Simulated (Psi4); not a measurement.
**C2H2BF (SMILES C#CBF): TPSSh/6-311+G(d,p)**

What is the vertical electron affinity of C2H2BF at TPSSh/6-311+G**? 

Program for the calculation: Psi4 1.11.

1 further run of the same task is left out (set aside as unsound or not needed).

## Step 1: The structure to begin with

C2H2BF has 6 atoms, charge 0, and is taken as a singlet. As SMILES, `C#CBF`. The coordinates come from a PBE0-D4/def2-TZVP relaxation.

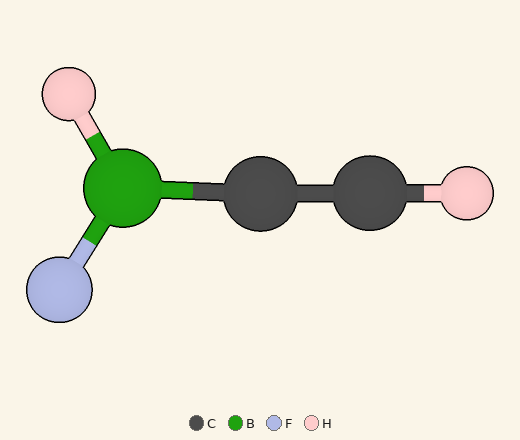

The structure, seen from a chosen angle (carbon dark grey, boron green, fluorine light blue, hydrogen pink).

## Step 2: Energy and forces at TPSSh/6-311+G(d,p)

The input, job.json:

```json
{
 "schema_name": "qcschema_input",
 "schema_version": 1,
 "molecule": {
  "schema_name": "qcschema_molecule",
  "schema_version": 2,
  "symbols": ["C", "C", "B", "F", "H", "H"],
  "geometry": [-0.03987322, 1.8678053, -2.37822033, 0.00170075, 0.42027509, -0.61831839, 0.04913288, -1.2937065, 1.68525776, 0.12264323, -3.76886978, 1.37761034, -0.07634494, 3.13411078, -3.94499226, 0.0221098, -0.48055735, 3.7915465],
  "molecular_charge": 0,
  "molecular_multiplicity": 1,
  "fix_symmetry": "c1"
 },
 "driver": "gradient",
 "model": {
  "method": "tpssh",
  "basis": "6-311+G**"
 },
 "keywords": {
  "puream": true,
  "e_convergence": 1e-09,
  "d_convergence": 1e-08,
  "scf_type": "pk",
  "dft_radial_points": 99,
  "dft_spherical_points": 590,
  "scf_properties": ["LOWDIN_CHARGES", "DIPOLE", "WIBERG_LOWDIN_INDICES"]
 }
}
```

The run is started by

```bash
psi4 --qcschema job.json -n 1 --memory 1600MB
```

stdout:

```text
[...]
  Running in c1 symmetry.
[...]
  Nuclear repulsion =   82.590252347752326
[...]
  Multiplicity = 1
[...]
  Nalpha       = 14
  Nbeta        = 14
[...]
    Number of basis functions: 100
[...]
   @RKS iter   1:  -201.89292540824329   -6.13370e-01   7.20487e-03 ADIIS/DIIS
[...]
   @RKS iter  11:  -202.15411307617435   -9.63496e-12   5.21867e-09 DIIS
[...]
    Orbital Energies [Eh]
    ---------------------
    Doubly Occupied:
       1A    -24.616564     2A    -10.140012     3A    -10.114603
       4A     -6.768173     5A     -1.203264     6A     -0.753235
       7A     -0.583032     8A     -0.533730     9A     -0.479557
      10A     -0.459103    11A     -0.445692    12A     -0.343333
      13A     -0.304161    14A     -0.291554
[...]
  @RKS Final Energy:  -202.15411307617435
   => Energetics <=
    Nuclear Repulsion Energy =             82.5902523477523260
    One-Electron Energy =                -439.2436829095606754
    Two-Electron Energy =                 178.1016392436426372
    DFT Exchange-Correlation Energy =     -23.6023217580086389
    Empirical Dispersion Energy =           0.0000000000000000
    VV10 Nonlocal Energy =                  0.0000000000000000
    Total Energy =                       -202.1541130761743545
[...]
 Multipole Moments:
 ------------------------------------------------------------------------------------
     Multipole            Electronic (a.u.)      Nuclear  (a.u.)        Total (a.u.)
 ------------------------------------------------------------------------------------
 L = 1.  Multiply by 2.5417464519 to convert [e a0] to [Debye]
 Dipole X            :          0.0953246           -0.1124325           -0.0171078
 Dipole Y            :         -3.2574458            3.8390780            0.5816323
 Dipole Z            :          1.3271786           -1.6125021           -0.2853235
 Magnitude           :                                                    0.6480727
[...]
  -Total Gradient:
     Atom            X                  Y                   Z
    ------   -----------------  -----------------  -----------------
       1        0.000236772524    -0.008255219193     0.010053160663
       2       -0.000192957145     0.007193204927    -0.008398278080
       3        0.000376088584    -0.012816364267    -0.004377134788
       4       -0.000373261570     0.012557697570     0.001546392034
       5       -0.000018456835     0.000444053513    -0.000539629101
       6       -0.000029675807     0.000927308684     0.001721154021
[...]
```

The result, in JSON:

```text
{
 "driver": "gradient",
 "model": {
  "method": "tpssh",
  "basis": "6-311+G**"
 },
 "success": true,
 "return_result": [0.00023677252420219782, -0.008255219193394503, 0.010053160663185068, -0.0001929571451230903, 0.007193204926824515, -0.008398278080209154, 0.0003760885840295397, -0.012816364266676858, -0.004377134787625317, -0.0003732615702826264, 0.012557697569812898, 0.0015463920343599807, -1.845683490201474e-05, 0.0004440535125716516, -0.0005396291006050935, -2.967580696321614e-05, 0.0009273086844563128, 0.001721154021340876],
 "properties": {
  "calcinfo_nbasis": 100,
  "calcinfo_nmo": 100,
  "calcinfo_nalpha": 14,
  "calcinfo_nbeta": 14,
  "calcinfo_natom": 6,
  "nuclear_repulsion_energy": 82.59025234775233,
  "return_energy": -202.15411307617435,
  "return_gradient": [0.00023677252420219782, -0.008255219193394503, 0.010053160663185068, -0.0001929571451230903, 0.007193204926824515, -0.008398278080209154, 0.0003760885840295397, -0.012816364266676858, -0.004377134787625317, -0.0003732615702826264, 0.012557697569812898, 0.0015463920343599807, -1.845683490201474e-05, 0.0004440535125716516, -0.0005396291006050935, -2.967580696321614e-05, 0.0009273086844563128, 0.001721154021340876],
  "scf_one_electron_energy": -439.2436829095607,
  "scf_two_electron_energy": 178.10163924364264,
  "scf_xc_energy": -23.60232175800864,
  "scf_dipole_moment": [-0.01710784421655223, 0.5816322633271169, -0.2853235171280266],
  "scf_total_energy": -202.15411307617435,
  "scf_total_gradient": [0.00023677252420219782, -0.008255219193394503, 0.010053160663185068, -0.0001929571451230903, 0.007193204926824515, -0.008398278080209154, 0.0003760885840295397, -0.012816364266676858, -0.004377134787625317, -0.0003732615702826264, 0.012557697569812898, 0.0015463920343599807, -1.845683490201474e-05, 0.0004440535125716516, -0.0005396291006050935, -2.967580696321614e-05, 0.0009273086844563128, 0.001721154021340876],
  "scf_iterations": 11
 }
}
```

Wall time 31 s (1 thread of AMD EPYC 9R45 (Zen 5), shared host); peak memory 0.76 GiB.

## Step 3: The doublet anion

The input, calc.py:

```python
import psi4

psi4.set_memory('1600 MB')
psi4.set_num_threads(1)
psi4.core.set_output_file('output.dat', False)

molecule = psi4.geometry("""
-1 2
C     -0.021100     0.988400    -1.258500
C      0.000900     0.222400    -0.327200
B      0.026000    -0.684600     0.891800
F      0.064900    -1.994400     0.729000
H     -0.040400     1.658500    -2.087600
H      0.011700    -0.254300     2.006400
units angstrom
symmetry c1
""")

options = {'basis': '6-311+G**', 'reference': 'uks', 'puream': True, 'e_convergence': 1e-09, 'd_convergence': 1e-08, 'scf_type': 'pk', 'dft_radial_points': 99, 'dft_spherical_points': 590, 'maxiter': 200}
psi4.set_options(options)

result, w = psi4.gradient('tpssh', return_wfn=True)
print('gradient / Eh bohr^-1')
print(result.np.round(6))
print(f'energy = {w.energy():.10f} Eh')
```

The run is started by

```bash
python calc.py
```

output.dat, cut to the lines that bear on the results:

```text
[...]
  Running in c1 symmetry.
[...]
  Nuclear repulsion =   82.590252321099513
[...]
  Multiplicity = 2
[...]
  Nalpha       = 15
  Nbeta        = 14
[...]
    Number of basis functions: 100
[...]
   @UKS iter   1:  -201.66755602569904   -3.88000e-01   9.16252e-03 DIIS/ADIIS
[...]
   @UKS iter  16:  -202.15052400266859   -1.30740e-12   6.33488e-09 DIIS
[...]
   @S^2 Observed:                7.568752740E-01
[...]
  @UKS Final Energy:  -202.15052400266859
   => Energetics <=
    Nuclear Repulsion Energy =             82.5902523210995128
    One-Electron Energy =                -445.7605853245498793
    Two-Electron Energy =                 184.8463426270940602
    DFT Exchange-Correlation Energy =     -23.8265336263122940
    Empirical Dispersion Energy =           0.0000000000000000
    VV10 Nonlocal Energy =                  0.0000000000000000
    Total Energy =                       -202.1505240026685897
[...]
 Multipole Moments:
 ------------------------------------------------------------------------------------
     Multipole            Electronic (a.u.)      Nuclear  (a.u.)        Total (a.u.)
 ------------------------------------------------------------------------------------
 L = 1.  Multiply by 2.5417464519 to convert [e a0] to [Debye]
 Dipole X            :          0.1213273           -0.1124325            0.0088948
 Dipole Y            :         -4.1479700            3.8390780           -0.3088920
 Dipole Z            :          1.1555055           -1.6125021           -0.4569966
 Magnitude           :                                                    0.5516696
[...]
  -Total Gradient:
     Atom            X                  Y                   Z
    ------   -----------------  -----------------  -----------------
       1        0.001189533882    -0.041992535442     0.053537333144
       2       -0.001091768326     0.039480843207    -0.055184076755
       3        0.001894322827    -0.064813673704     0.004232829764
       4       -0.002004297770     0.067562145993     0.005832770613
       5       -0.000050267103     0.001614709221    -0.002039656753
       6        0.000060995774    -0.001801127007    -0.006373973376
[...]
```

Standard output:

```text
gradient / Eh bohr^-1
[[ 1.1900e-03 -4.1993e-02  5.3537e-02]
 [-1.0920e-03  3.9481e-02 -5.5184e-02]
 [ 1.8940e-03 -6.4814e-02  4.2330e-03]
 [-2.0040e-03  6.7562e-02  5.8330e-03]
 [-5.0000e-05  1.6150e-03 -2.0400e-03]
 [ 6.1000e-05 -1.8010e-03 -6.3740e-03]]
energy = -202.1505240027 Eh
```

It took 67 s on 1 thread of AMD EPYC 9R45 (Zen 5), shared host; peak memory 0.75 GiB.

## Step 4: What came out

At TPSSh/6-311+G**:

```
                                         quantity          value
                     singlet C2H2BF: total energy  -202.15411 Eh
                    singlet C2H2BF: dipole moment         1.65 D
                      singlet C2H2BF: HOMO energy       -7.93 eV
                      singlet C2H2BF: LUMO energy       -2.35 eV
                    singlet C2H2BF: HOMO–LUMO gap        5.58 eV
         singlet C2H2BF: largest force on an atom     0.697 eV/Å
                      doublet anion: total energy  -202.15052 Eh
doublet anion: HOMO energy (highest over α and β)        2.46 eV
 doublet anion: LUMO energy (lowest over α and β)        3.49 eV
                              doublet anion: ⟨S²⟩          0.757
          doublet anion: largest force on an atom     3.499 eV/Å
vertical electron affinity (to the doublet anion)      -0.098 eV
```

**Reading.** The anion lies 0.10 eV (9.4 kJ/mol) above the neutral: the electron isn't bound at this level, and such a value depends on the basis. The largest force (singlet C2H2BF) is 0.70 eV/Å: the shape isn't a stationary point for this species at this level. The HOMO (doublet anion) lies at positive energy, 2.46 eV; only total energies tell whether the electron is bound.
